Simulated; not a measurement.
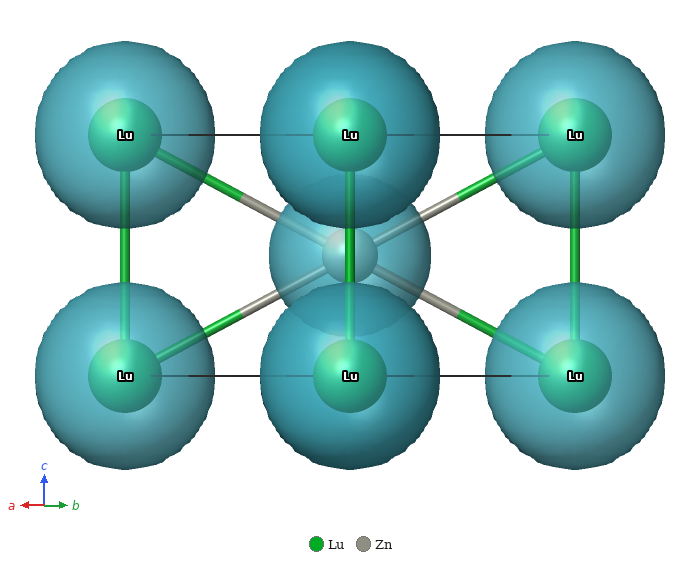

Figure. LuZn. Isosurface of the valence pseudo-density at 0.4 e/Å³ (cyan), seen along [110]. Sticks mark near contacts.

Space group P4/mmm; a generated structure, not necessarily the stable one; built by placing these elements on a known structure type; computed pressure about 4 GPa in this cell; computed without spin polarisation.

Theory: DFT PBE, scalar-relativistic, plane waves, PAW.

```xyz
2
Lattice="3.7684 0.0000 0.0000 0.0000 3.7684 0.0000 0.0000 0.0000 2.8535" Properties=species:S:1:pos:R:3 pbc="T T T"
Lu    0.0000    0.0000    0.0000
Zn    1.8842    1.8842    1.4267
```

Q: What does this surface tell about the bonding?

A: At this value the density breaks into separate islands; it holds about 85 % of the electrons treated as valence. It bridges none of the near contacts. It is pinched off along the shortest Lu–Lu (2.85 Å), Zn–Zn (2.85 Å) and Lu–Zn (3.02 Å) contacts. On the grid the lowest density along these lines, outside the cores, is 0.23 e/Å³ (Lu–Lu, 2.85 Å), 0.18 e/Å³ (Zn–Zn, 2.85 Å) and 0.17 e/Å³ (Lu–Zn, 3.02 Å).

The PBE single point behind this (2 atoms in its input) took 3.9 s on 2 threads of AMD EPYC 9R45 (Zen 5), with a peak memory of 0.57 GiB. The command was `dft run input.yaml --threads 2 --pin off --max-ram 5120MiB --backend cpu --events-out ev --progress --plain --runs-dir out`. The host was shared, and the program was a development build.
